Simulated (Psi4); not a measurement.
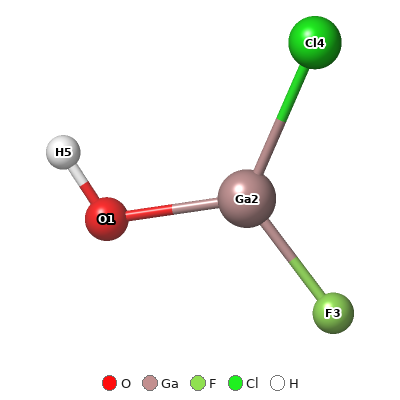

The molecule: GaHOClF, SMILES [OH][Ga]([F])[Cl], singlet.

Unscaled harmonic wavenumbers and double-harmonic intensities, B3LYP/def2-SVP (dispersion D3(BJ)) with Psi4, at a geometry relaxed at this level, isolated molecule. Lorentzian lines of 30 cm⁻¹ full width. Close modes add up in the curve.

> Which lines are the most intense, and is the structure a minimum?

The most intense lines lie at 752.2 cm⁻¹ (106.5 km/mol), 343.2 cm⁻¹ (101.4 km/mol) and 842.2 cm⁻¹ (88.0 km/mol). It has no imaginary mode, so it is a minimum.

| cm⁻¹ | km/mol |
| --- | --- |
| 156.0 | 17.8 |
| 180.2 | 32.6 |
| 193.3 | 15.8 |
| 343.2 | 101.4 |
| 426.8 | 31.0 |
| 703.0 | 59.4 |
| 752.2 | 106.5 |
| 842.2 | 88.0 |
| 3839.0 | 84.5 |

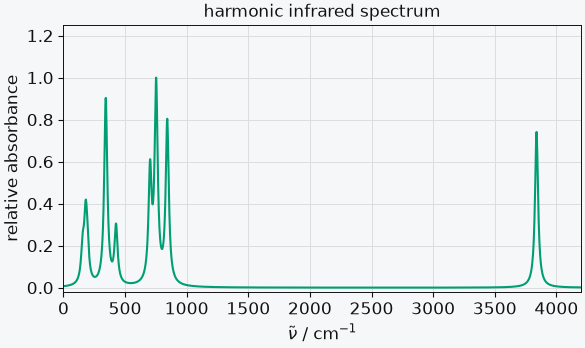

Caveats: double-zeta basis.

The Psi4 run behind this (5 atoms in its input) took 6.7 min on one thread of Intel Xeon at 2.5 GHz (Skylake/Cascade Lake). Command: `psi4 job.in job.out -n 1`. The host was shared, so the time is rough.
